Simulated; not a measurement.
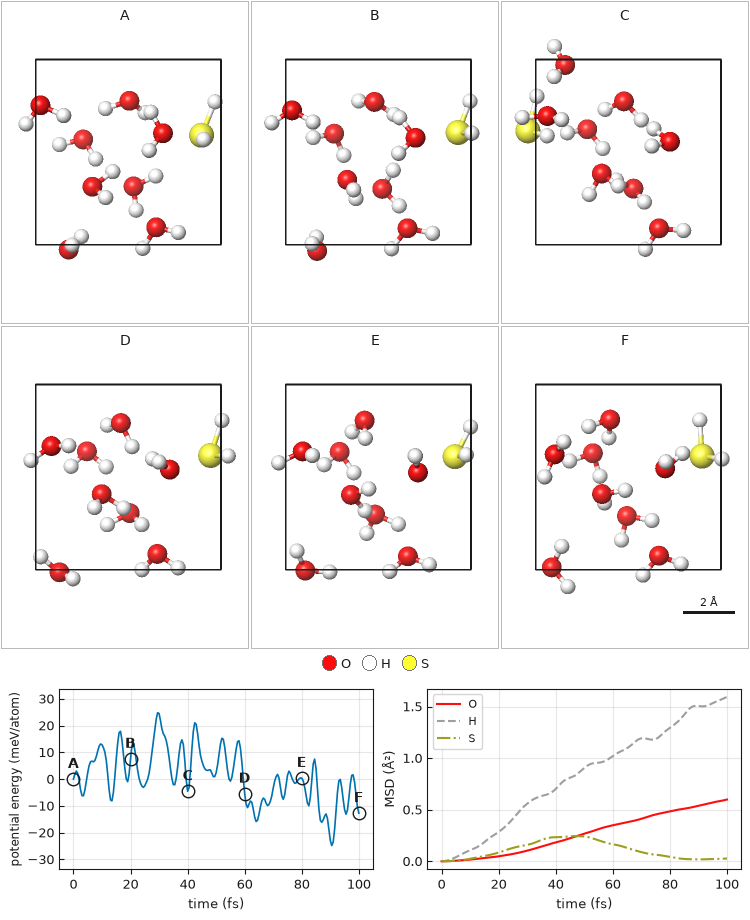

A Born-Oppenheimer molecular dynamics run of a periodic cell with 8 H2O + 1 SH2 at 0.759 g/cm³, 100 fs long. It starts from the last geometry of an earlier run, with fresh velocities. Frames (A at 0 fs, B at 20 fs, C at 40 fs, D at 60 fs, E at 80 fs, F at 100 fs) and the history of the run. The picture is a ball-and-stick view of the simulation cell, seen along the a axis. Atoms that leave the cell re-enter on the other side.

Theory: DFT PBEsol, scalar-relativistic, plane waves, PAW. Set-up: plane-wave cutoff 420 eV; k-point mesh 1 × 1 × 1; Fermi-Dirac smearing 0.05 eV; Langevin thermostat (NVT); set temperature 1000 K; time step 0.5 fs; friction 0.01 per fs.

The input:
```yaml
crystal:
  lattice:
    - [7.306144, 0.0, 0.0]
    - [0.0, 7.306144, 0.0]
    - [0.0, 0.0, 7.306144]
  atoms:
    - { symbol: O, position: [0.32848623, 0.50129292, 0.77273356] }
    - { symbol: H, position: [0.28836253, 0.37276061, 0.73051718] }
    - { symbol: H, position: [0.25729028, 0.58616803, 0.70846482] }
    - { symbol: O, position: [0.47277963, 0.3013642, 0.3085917] }
    - { symbol: H, position: [0.43996013, 0.41159413, 0.39025935] }
    - { symbol: H, position: [0.57896759, 0.37340727, 0.25008077] }
    - { symbol: O, position: [0.76551043, 0.02075022, 0.74819171] }
    - { symbol: H, position: [0.80960437, 0.14635541, 0.6927809] }
    - { symbol: H, position: [0.74483234, -0.0567635, 0.64736858] }
    - { symbol: O, position: [0.14047059, 0.52357, 0.31024132] }
    - { symbol: H, position: [0.13310372, 0.53779241, 0.18174797] }
    - { symbol: H, position: [0.17526303, 0.64384532, 0.36642068] }
    - { symbol: O, position: [0.68387891, 0.68274919, 0.59735426] }
    - { symbol: H, position: [0.67377308, 0.6180696, 0.71058177] }
    - { symbol: H, position: [0.7626874, 0.60846598, 0.50469825] }
    - { symbol: O, position: [0.45286197, 0.64602672, 1.08908879] }
    - { symbol: H, position: [0.4855057, 0.76577687, 1.06124053] }
    - { symbol: H, position: [0.40505166, 0.57377516, 0.97557053] }
    - { symbol: O, position: [0.40900705, 0.17314731, -0.03086608] }
    - { symbol: H, position: [0.32368217, 0.24174948, 0.03967739] }
    - { symbol: H, position: [0.54328368, 0.1914493, -0.00745755] }
    - { symbol: O, position: [1.03383047, 0.2518538, 0.56375113] }
    - { symbol: H, position: [1.09544776, 0.31922884, 0.45802049] }
    - { symbol: H, position: [1.02985781, 0.123894, 0.53624115] }
    - { symbol: S, position: [0.27992856, -0.10875606, 0.586663] }
    - { symbol: H, position: [0.29099414, -0.03625642, 0.76719662] }
    - { symbol: H, position: [0.45675379, -0.09733414, 0.56407641] }
basis:
  ecutwfc: 420.0
kpoints:
  mp_grid: { grid: [1, 1, 1] }
hamiltonian:
  xc: pbesol
scf:
  occupations: { method: fermi_dirac, width: 0.05 }
  lower_state_search: "off"
  convergence: { dr2_threshold: 0.01 }
  max_iter: 89
md:
  timestep: 0.5
  n_steps: 200
  ensemble: nvt_langevin
  temperature: 1000.0
  initial_velocities: maxwell_boltzmann
  seed: 382915
  friction: 0.01
```

Command:
```bash
dft run input.yaml --threads 1 --pin off --max-ram 3072MiB --backend cpu --events-out ev --progress --plain --runs-dir out
```

Q: What do the frames and curves show?

A: Over the second half the temperature averages 818 K (spread ±71 K). The potential energy in the second half lies on average 4.0 meV per atom below the first frame. Root-mean-square distances from the starting positions over the second half, with the common drift of all atoms taken out: H 1.12 Å, O 0.67 Å, S 0.30 Å. The heavy atoms stay within a fraction of a molecule's size of their starting places, while the hydrogen atoms travel further, as molecules turn; so short a run doesn't tell a liquid from a solid. The self-consistency threshold is loose, so the forces are noisy.

Limits of the set-up: the periodic images lie only 7.3 Å apart, so the values are limited by the cell's size.

Run time: the PBEsol dynamics run behind this (27 atoms in its input) took 4.7 min of wall time on one thread of Intel Xeon Platinum 8488C (Sapphire Rapids), with a peak memory of 0.47 GiB. The host was shared, and the program was a development build.
